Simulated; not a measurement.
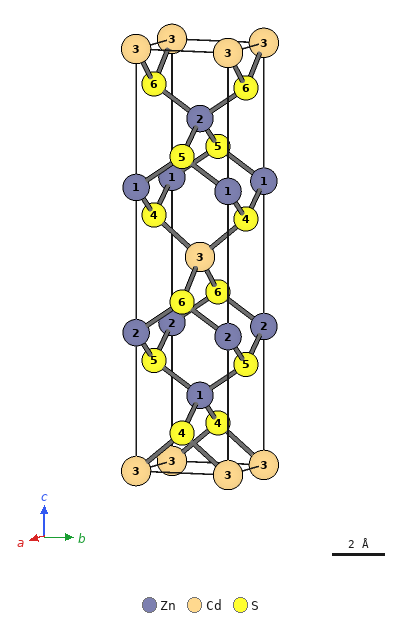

The structure as given in the input (ball-and-stick view of the cell 2 times as large as that of the calculation, set on its symmetry axes, seen slightly off an axis; atoms are numbered from 1 in the order of the input). An atom can appear more than once, as a periodic image. Near neighbours in the periodic cell (some may lie outside the picture): Zn has 4 S at 2.32 to 2.33 Å; Cd has 4 S at 2.49 Å; S has 2 Cd at 2.49 Å and 2 Zn at 2.32 Å; S has 4 Zn at 2.33 Å.

## Geometry relaxation of Zn₂CdS₃

System: Zn₂CdS₃ (I-4m2, 6 atoms in the cell).
Method: DFT PBE, scalar-relativistic, plane waves, PAW, no spin polarisation.

The structure was made by a generator, so it may or may not be a known phase. Figures and captions count atoms from 1; the log counts them from 0 in places.

## The input
```yaml
crystal:
  lattice:
    - [-1.930865785, 1.930865785, 8.3139185394]
    - [1.930865785, -1.930865785, 8.3139185394]
    - [1.930865785, 1.930865785, -8.3139185394]
  atoms:
    - { symbol: Zn, position: [0.6720880882, 0.6720880882, 0.0] }
    - { symbol: Zn, position: [0.3279119118, 0.3279119118, 0.0] }
    - { symbol: Cd, position: [0.0, 0.0, 0.0] }
    - { symbol: S, position: [0.5947326393, 0.0947326393, 0.5] }
    - { symbol: S, position: [0.25, 0.75, 0.5] }
    - { symbol: S, position: [0.9052673607, 0.4052673607, 0.5] }
basis:
  ecutwfc: 420
kpoints:
  mp_grid: { grid: [10, 10, 10] }
hamiltonian:
  xc: pbe
scf:
  occupations: { method: gaussian, width: 0.02 }
output:
  forces: true
  stress: true
  eigenvalues: true
relax:
  adjacent_minimum: "off"
  f_tol: 0.01
  max_steps: 30
  cell: { stress_tol: 0.1, fix: [volume] }
```

Command:
```bash
dft run input.yaml --threads 1 --pin off --max-ram 2560MiB --backend cpu --events-out ev --progress --plain --runs-dir out
```

## The program's output
```
basis.fft_grid_basis auto: the FFT boxes are laid along the combinations [[1, 0, 1], [0, 1, 1], [0, 0, 1]] of the cell's own vectors, 3.862, 3.862 and 8.751 Å long. The dense box has 27×27×60 points. Along the cell's own vectors, as sized, it would have 60×60×60, 4.94 times as many. Of the 8 symmetry operations that the crystal satisfies within crystal.symmetry.tolerance (time reversal apart; of a slab, those that keep its plane) the dense box along the cell's own vectors carries 8, and the one as laid loses 6 of those. basis.fft_grid_basis: typed keeps the cell's own vectors: state it where this run's energies or levels are differenced outside the engine with another run's, or held beside a run that keeps those vectors.
Engine: dft, x86_64-unknown-linux-gnu
Pseudopotentials: kind: paw
Pseudopotential: Zn, paw, valence charge 12, recommended cutoff 420 eV (normal), Zn.paw
Pseudopotential: Cd, paw, valence charge 20, recommended cutoff 420 eV (normal), Cd.paw
Pseudopotential: S, paw, valence charge 6, recommended cutoff 420 eV (normal), S.paw
Functional definition: PBE
  parameter kappa = 0.804
  parameter beta = 0.06672455060314922
  exchange = pbe_x(kappa = kappa, mu = beta*pi^2/3)
  correlation = pbe_c(beta = beta)
Crystal: 6 atoms, lattice volume = 123.985 Å³
Basis set: ecut = 420 eV, 2479 PW (Γ), FFT grids on a1+a3, a2+a3, a3, exchange–correlation on 54×54×120 points (8 copies of the dense FFT grid, shifted against one another)
Bands: 38, of which v1, the nominal top of the filled ones, is band 31 counted from 1 (30 counted from 0)
Symmetry: 8 space group operations
Space group: I-4m2 (ITA 119), of the structure as read, at distance tolerance 5.0e-5 Å
k-points: 102 of 1000 (time reversal used)
Non-local potential: Zn, projectors of the file, l = 0: 2, l = 1: 2, l = 2: 3, l = 3: 1
Non-local potential: Cd, projectors of the file, l = 0: 3, l = 1: 2, l = 2: 2, l = 3: 1
Non-local potential: S, projectors of the file, l = 0: 2, l = 1: 2, l = 2: 2
PAW form: soft (Blöchl's): semilocal exchange-correlation on the pseudo side does not see the compensation charge
PAW one-centre angular grid: Zn, 590 points (default); XC on 64 Gauss nodes
PAW one-centre angular grid: Cd, 590 points (default); XC on 64 Gauss nodes
PAW one-centre angular grid: S, 110 points (default); XC on 64 Gauss nodes
Initial density: superposition of atomic densities (neutral atoms: chi_scale 0, normalization atom), corrected by the library's trained network
Initial wavefunctions: pseudopotential atomic-orbital guess
Functional: x = pbe(κ = 0.804, μ = 0.2195149727645171), c = pbe(β = 0.06672455060314922)
SCF iter   1: F=—  HF=-17603.104928 eV  |F-HF|=—  |Δ(HF+E_count)|=         —  Δρ=6.43e-4  dr2=7.16e-4  ethr=1.77e-3  ⟨swp⟩=6.8  Hψ=15927  notcnv=0  defer=4
preconditioner: auto → Resta (q_TF=auto, 2.431 Å⁻¹)  ε∞=5.8  [insulator: Δε(μ)=1.737 eV  Ē_g=11.128 eV  σ=0.020 eV  W_gap=1.00  n_scr=34 (ndim 8)  ℏωp=24.5 eV  f_vac=0.049  D(μ)=0.00/eV (n_scr^D=0)  ε∞_Penn≈5.8]
SCF iter   2: F=—  HF=-17603.106357 eV  |F-HF|=—  |Δ(HF+E_count)|=   1.43e-3  Δρ=4.81e-4  dr2=2.69e-4  ethr=1.16e-6  ⟨swp⟩=3.2  Hψ=9236  notcnv=0  defer=93
SCF iter   3: F=—  HF=-17603.106435 eV  |F-HF|=—  |Δ(HF+E_count)|=   7.81e-5  Δρ=1.69e-4  dr2=4.49e-5  ethr=4.33e-7  ⟨swp⟩=2.0  Hψ=5710  notcnv=0  defer=93
SCF iter   4: F=—  HF=-17603.106451 eV  |F-HF|=—  |Δ(HF+E_count)|=   1.65e-5  Δρ=7.34e-5  dr2=6.38e-6  ethr=7.24e-8  ⟨swp⟩=2.0  Hψ=6289  notcnv=0  defer=93
SCF iter   5: F=—  HF=-17603.106452 eV  |F-HF|=—  |Δ(HF+E_count)|=   2.34e-7  Δρ=3.32e-5  dr2=1.75e-6  ethr=1.03e-8  ⟨swp⟩=2.0  Hψ=5676  notcnv=0  defer=93
SCF iter   6: F=—  HF=-17603.106453 eV  |F-HF|=—  |Δ(HF+E_count)|=   1.32e-6  Δρ=1.10e-5  dr2=2.33e-7  ethr=2.81e-9  ⟨swp⟩=2.1  Hψ=6053  notcnv=0  defer=93
SCF iter   7: F=-17603.106453 eV  HF=-17603.106453 eV  |F-HF|=1.48e-8  |Δ(HF+E_count)|=   1.98e-7  Δρ=4.00e-6  dr2=2.32e-8  ethr=1.61e-10  ⟨swp⟩=8.0  Hψ=16640  notcnv=0
SCF 1 converged in 7 iterations: F = -17603.106453 eV  dr2 = 2.32e-8
  greatest PAW one-centre occupation: 1.000 electrons in one spin orbital (limit 2), on the Cd atom at site 2 (counted from 0), in its partial waves of l = 0
relax step   1: F+E_penalty+E_count = -17603.10645305 eV  Δ(F+E_penalty+E_count) = +0.000e0 eV  max|allowed force component| = 2.260e-2 eV/Å  Δτ_max = 0.0000 Å  P = +4.503 GPa  Ω = 123.985 Å³  fix = [volume]  reactions: volume +4.503 GPa  (7 SCF iters, dr2 threshold 1.00e-7 eV, accepted)
Initial density: handed on by an earlier stage of this run
Initial wavefunctions: those handed on with the density
iter 1 solved again at ethr=1.95e-8 eV; its pass at ethr=3.10e-3 eV (dr2=1.21e-5 eV) is discarded
SCF iter   1: F=—  HF=-17603.106578 eV  |F-HF|=—  |Δ(HF+E_count)|=         —  Δρ=1.19e-4  dr2=9.90e-6  ethr=1.95e-8  ⟨swp⟩=3.0  Hψ=18299  notcnv=0
preconditioner: auto → Resta (q_TF=auto, 2.431 Å⁻¹)  ε∞=5.9  [insulator: Δε(μ)=1.739 eV  Ē_g=11.124 eV  σ=0.020 eV  W_gap=1.00  n_scr=34 (ndim 8)  ℏωp=24.5 eV  f_vac=0.049  D(μ)=0.00/eV (n_scr^D=0)  ε∞_Penn≈5.9]
SCF iter   2: F=—  HF=-17603.106583 eV  |F-HF|=—  |Δ(HF+E_count)|=   5.00e-6  Δρ=6.42e-5  dr2=3.45e-6  ethr=1.60e-8  ⟨swp⟩=2.0  Hψ=5079  notcnv=0
SCF iter   3: F=—  HF=-17603.106584 eV  |F-HF|=—  |Δ(HF+E_count)|=   6.03e-7  Δρ=3.26e-5  dr2=8.50e-7  ethr=5.56e-9  ⟨swp⟩=2.0  Hψ=5975  notcnv=0
SCF iter   4: F=—  HF=-17603.106584 eV  |F-HF|=—  |Δ(HF+E_count)|=   3.99e-7  Δρ=8.43e-6  dr2=8.92e-8  ethr=1.37e-9  ⟨swp⟩=2.0  Hψ=5795  notcnv=0
SCF iter   5: F=-17603.106584 eV  HF=-17603.106584 eV  |F-HF|=1.74e-9  |Δ(HF+E_count)|=   2.60e-8  Δρ=3.47e-6  dr2=1.40e-8  ethr=5.15e-11  ⟨swp⟩=4.0  Hψ=13288  notcnv=0
SCF 2 converged in 5 iterations: F = -17603.106584 eV  dr2 = 1.40e-8
relax step   2: F+E_penalty+E_count = -17603.10658371 eV  Δ(F+E_penalty+E_count) = -1.307e-4 eV  max|allowed force component| = 2.476e-3 eV/Å  Δτ_max = 0.0020 Å  P = +4.496 GPa  Ω = 123.985 Å³  energy of the carried Pulay correction = +1.512e-17 eV  fix = [volume]  reactions: volume +4.496 GPa  (5 SCF iters, dr2 threshold 3.19e-8 eV, accepted)
Initial wavefunctions: pseudopotential atomic-orbital guess (no wavefunctions were taken with the density)
iter 1 solved again at ethr=1.66e-7 eV; its pass at ethr=3.10e-3 eV (dr2=1.03e-4 eV) is discarded
SCF iter   1: F=—  HF=-17603.106543 eV  |F-HF|=—  |Δ(HF+E_count)|=         —  Δρ=3.31e-5  dr2=4.22e-8  ethr=1.66e-7  ⟨swp⟩=3.0  Hψ=26842  notcnv=0
eigensolver tolerance schedule: the retry pair's looser diagonalisation over-reported the residual by 2442.78 of it (diagonalisation noise at 0.15 of the residual, at the tolerance the schedule requests for it); recorded, not acted on — ethr = c·dr2/N_el stays at c = 1.0e-1
preconditioner: auto → Resta (q_TF=auto, 2.431 Å⁻¹)  ε∞=5.9  [insulator: Δε(μ)=1.738 eV  Ē_g=11.124 eV  σ=0.020 eV  W_gap=1.00  n_scr=34 (ndim 8)  ℏωp=24.5 eV  f_vac=0.049  D(μ)=0.00/eV (n_scr^D=0)  ε∞_Penn≈5.9]
SCF iter   2: F=—  HF=-17603.106575 eV  |F-HF|=—  |Δ(HF+E_count)|=   3.21e-5  Δρ=1.68e-5  dr2=1.28e-8  ethr=6.81e-11  ⟨swp⟩=2.3  Hψ=7118  notcnv=0
SCF iter   3: F=—  HF=-17603.106583 eV  |F-HF|=—  |Δ(HF+E_count)|=   8.49e-6  Δρ=2.36e-6  dr2=2.94e-9  ethr=2.07e-11  ⟨swp⟩=2.0  Hψ=5876  notcnv=0
SCF iter   4: F=—  HF=-17603.106583 eV  |F-HF|=—  |Δ(HF+E_count)|=   6.72e-8  Δρ=6.19e-7  dr2=5.37e-10  ethr=4.74e-12  ⟨swp⟩=2.0  Hψ=5803  notcnv=0
SCF iter   5: F=-17603.106583 eV  HF=-17603.106583 eV  |F-HF|=4.15e-9  |Δ(HF+E_count)|=   2.71e-9  Δρ=4.52e-7  dr2=1.63e-10  ethr=1.00e-12  ⟨swp⟩=4.1  Hψ=12686  notcnv=0
SCF 3 converged in 5 iterations: F = -17603.106583 eV  dr2 = 1.63e-10
relax step   3: F+E_penalty+E_count = -17603.10658321 eV  Δ(F+E_penalty+E_count) = +5.025e-7 eV  max|allowed force component| = 2.487e-3 eV/Å  Δτ_max = 0.0000 Å  P = +4.496 GPa  Ω = 123.985 Å³  fix = [volume]  reactions: volume +4.496 GPa  stress off target by 3.76e-2 GPa on what of the cell is left free  SCF on the basis re-selected at this cell (its energy is not comparable with the rows above)  (5 SCF iters)
```

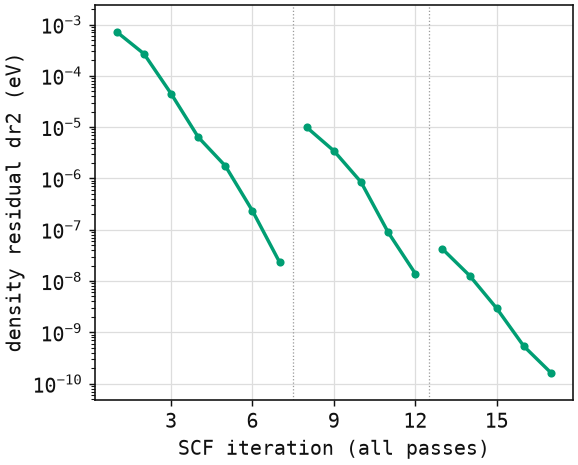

Convergence of the self-consistent field: density residual dr2 against the SCF iteration. The dotted lines part the SCF passes of the relaxation: geometry steps, rejected trials and re-solves on a re-selected basis. The passes take 7, 5 and 5 iterations.

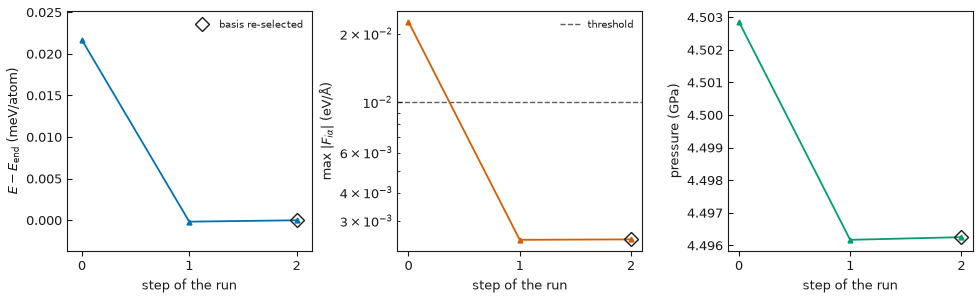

Progress of the relaxation, step by step (the first geometry is step 0 here and step 1 in the log). The atoms keep their places relative to the cell (all moves are under 0.005 Å). The space group stays I-4m2 (No. 119). The energy falls by next to nothing (0.0 meV per atom) in 1 geometry step. The largest force component goes from 0.023 to 0.0025 eV/Å. Pressure: 4.50 GPa at the start and 4.50 GPa at the end. A last SCF at the same geometry on a re-selected plane-wave basis shifts the energy by +0.0 meV per atom.

```
basis re-selected at this cell: Δ(F+E_penalty+E_count) = +5.025e-7 eV, ΔP = +0.000 GPa vs the last step (what re-selecting the basis moved, of the pressure what is left beyond the Pulay correction that the steps carried, after the strain that the cell walked since its last selection, with what the two solves' SCF thresholds leave and, on support functions, any second-order correction that the steps lacked; it is no measure of the basis error at this ecutwfc). This SCF's stress stands 3.76e-2 GPa from its target on what of the cell is left free (relax.cell.stress_tol is 1.00e-1 GPa) and its largest allowed force component is 2.49e-3 eV/Å (relax.f_tol is 1.00e-2 eV/Å): within both
SCF converged after 5 iterations
Free energy (F): -17603.106583 eV
Harris-Foulkes:  -17603.106583 eV  (|F-HF|=4.15e-9)
Internal energy: -17603.106583 eV  (E = F + TS)
E sigma→0 (E₀):  -17603.106583 eV
Fermi energy:    7.620312 eV
--- Per-component energies (eV) ---
  E_band       = -475.198136
  E_kinetic    = 1091.177445
  E_local      = -8082.843994  (includes V_loc(G=0)·N_el)
  E_nonlocal   = 1347.253691
  E_hartree    = 3553.983961
  E_xc         = -744.086708
  E_vxc        = -590.106830  (∫ρ·V_xc dr)
  E_paw        = -9540.162048  (= ΣΔE_a)
  E_vpaw       = -1348.645628  (= ΣTr[D̂ρ^β])
  E_aug_tail   = -0.000710  (compensation charges beyond the density's cutoff)
  E_ewald      = -5228.428220
  E_smearing   = -0.000000  (= −TS)
  E_closure    = -0.000000  (closes the sum)
  Σ components = -17603.106583   (vs F -17603.106583, Δ=0.00e0)
--- Forces (eV/Å), atoms counted from 1 ---
  atom   1  Zn    -0.00000000    -0.00000000    -0.00148762
  atom   2  Zn    -0.00000000    -0.00000000     0.00148762
  atom   3  Cd    -0.00000000    -0.00000000     0.00000000
  atom   4  S      0.00000000     0.00000000     0.00248681
  atom   5  S      0.00000000     0.00000000    -0.00000000
  atom   6  S      0.00000000    -0.00000000    -0.00248681
  max |Σ_I F_I| component: 2.78e-17 eV/Å
--- Stress (GPa, compression-positive) ---
        4.477444      -0.000000       0.000000
       -0.000000       4.477444       0.000000
        0.000000       0.000000       4.533877
  P = ⅓ Tr σ = 4.4963 GPa (44.963 kbar)
--- Band table (eV; the first three rows and the last of 102) ---
  k-point 0: bands = ["-94.7415", "-55.8268", "-55.8268", "-55.7914", "-6.4056", "-5.6872", "-5.4616", "-1.0532", "-1.0327", "-1.0327", "-0.8486", "-0.6378", "0.2920", "0.3839", "0.3839", "0.4525", "0.5432", "0.5432", "0.6785", "0.8417", "0.8442", "0.8886", "3.2195", "3.2454", "4.7597", "4.7597", "5.1967", "5.1967", "6.6156", "6.7510", "6.7510", "8.4895", "10.4620", "10.7876", "10.9553", "11.5496", "13.1678", "13.1700"]
  k-point 1: bands = ["-94.7415", "-55.8268", "-55.8268", "-55.7914", "-6.3123", "-5.6503", "-5.4418", "-1.0535", "-1.0343", "-0.9647", "-0.8099", "-0.6611", "0.3334", "0.3804", "0.3936", "0.4738", "0.5533", "0.5722", "0.7074", "0.8312", "0.8664", "0.8742", "3.0027", "3.0440", "4.5650", "4.6868", "5.1101", "5.1267", "5.9911", "6.4084", "6.5015", "9.3317", "11.0192", "11.2702", "11.4007", "11.7795", "12.6719", "13.5034"]
  k-point 2: bands = ["-94.7415", "-55.8271", "-55.8271", "-55.7914", "-6.0568", "-5.5541", "-5.3941", "-1.0173", "-1.0069", "-0.8286", "-0.7560", "-0.6975", "0.3796", "0.4123", "0.4472", "0.4991", "0.6186", "0.6952", "0.7669", "0.8038", "0.8275", "0.9315", "2.5850", "2.5951", "4.0412", "4.1801", "4.7893", "5.1216", "5.3703", "5.8231", "5.9513", "10.4372", "11.6930", "12.0119", "12.0737", "12.3758", "12.5012", "13.4057"]
  k-point 101: bands = ["-94.7415", "-55.8268", "-55.8268", "-55.7914", "-6.2881", "-5.9819", "-5.2827", "-1.0329", "-1.0329", "-1.0276", "-0.8552", "-0.6378", "0.2892", "0.3665", "0.3665", "0.4749", "0.5664", "0.5664", "0.7426", "0.8412", "0.8891", "0.9199", "2.1745", "4.4684", "4.4684", "5.0538", "5.1336", "5.9243", "5.9243", "6.2531", "6.2531", "10.0276", "10.0333", "10.4931", "10.8293", "12.0887", "12.1417", "14.0101"]
--- Relaxed structure (2 steps of the walk, 2 accepted, 1 SCFs on fresh bases) ---
  F+E_penalty+E_count = -17603.10658321 eV   max|allowed force component| = 2.487e-3 eV/Å   (the final SCF, on the basis selected at the relaxed cell)
  cell:  # Å, volume = 123.9852 Å³
    - [-1.9297082877667626, 1.9297082877667626, 8.323895408911149]
    - [1.9297082877667626, -1.9297082877667626, 8.323895408911149]
    - [1.9297082877667626, 1.9297082877667626, -8.323895408911149]
  atoms:
    - { symbol: Zn, position: [0.6721499315237404, 0.6721499315237404, -4.6149564111109884e-35] }
    - { symbol: Zn, position: [0.3278500684762599, 0.3278500684762599, -7.447208560706321e-35] }
    - { symbol: Cd, position: [-4.3469360741164475e-21, -4.346936074116466e-21, -1.714356387497726e-35] }
    - { symbol: S, position: [0.5948536256931882, 0.09485362569318834, 0.5] }
    - { symbol: S, position: [0.25, 0.75, 0.49999999999999994] }
    - { symbol: S, position: [0.9051463743068117, 0.4051463743068117, 0.49999999999999994] }
```

## Trajectory as extended XYZ (Å, eV, eV/Å), 3 frames, from step=1 to step=3
```
6
Lattice="-1.9309 1.9309 8.3139 1.9309 -1.9309 8.3139 1.9309 1.9309 -8.3139" Properties=species:S:1:pos:R:3:forces:R:3 step=1 energy=-17603.10645 pressure_GPa=4.50
Zn    0.0000    0.0000   11.1754    0.0000   0.0000   0.0003
Zn    0.0000    0.0000    5.4525    0.0000   0.0000  -0.0003
Cd    0.0000    0.0000    0.0000    0.0000   0.0000   0.0000
S     0.0000    1.9309    1.5752    0.0000   0.0000   0.0226
S     1.9309    0.0000    4.1570    0.0000   0.0000   0.0000
S     0.0000    1.9309    6.7387    0.0000   0.0000  -0.0226
6
Lattice="-1.9297 1.9297 8.3239 1.9297 -1.9297 8.3239 1.9297 1.9297 -8.3239" Properties=species:S:1:pos:R:3:forces:R:3 step=2 energy=-17603.10658 pressure_GPa=4.50
Zn    0.0000    0.0000   11.1898    0.0000   0.0000  -0.0015
Zn    0.0000    0.0000    5.4580    0.0000   0.0000   0.0015
Cd    0.0000    0.0000    0.0000    0.0000   0.0000   0.0000
S     0.0000    1.9297    1.5791    0.0000   0.0000   0.0025
S     1.9297    0.0000    4.1619    0.0000   0.0000   0.0000
S     0.0000    1.9297    6.7448    0.0000   0.0000  -0.0025
6
Lattice="-1.9297 1.9297 8.3239 1.9297 -1.9297 8.3239 1.9297 1.9297 -8.3239" Properties=species:S:1:pos:R:3:forces:R:3 step=3 energy=-17603.10658 pressure_GPa=4.50
Zn    0.0000    0.0000   11.1898    0.0000   0.0000  -0.0015
Zn    0.0000    0.0000    5.4580    0.0000   0.0000   0.0015
Cd    0.0000    0.0000    0.0000    0.0000   0.0000   0.0000
S     0.0000    1.9297    1.5791    0.0000   0.0000   0.0025
S     1.9297    0.0000    4.1619    0.0000   0.0000   0.0000
S     0.0000    1.9297    6.7448    0.0000   0.0000  -0.0025
```

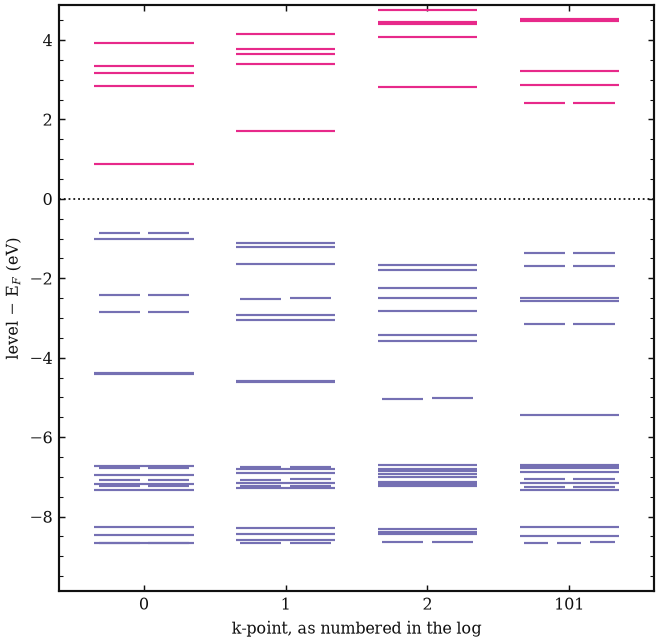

Kohn–Sham levels near the Fermi level (dotted) at the few k-points that the log prints; levels within 0.02 eV of each other stand side by side. Among these points the highest filled and lowest empty levels are 1.74 eV apart, which is the gap on the mesh.

## Results in brief

- outcome: converged
- space group (tolerance 0.01 Å): I-4m2 (119)
- electrons treated: 62
- free energy: −17603.1066 eV
- Fermi energy: 7.620 eV
- gap on the k-point mesh: 1.74 eV
- pressure: 4.50 GPa
- final volume: 123.99 Å³
- largest force (length of the vector) at the end: 0.002 eV/Å
- final cell: a = 8.760 Å, b = 8.760 Å, c = 8.760 Å, α = 154.55°, β = 154.55°, γ = 36.30°
- hardware: 1 thread of Intel Xeon (Sapphire Rapids), 32 GiB of memory available, shared host
- wall time: 1.7 min
- peak memory: 0.68 GiB
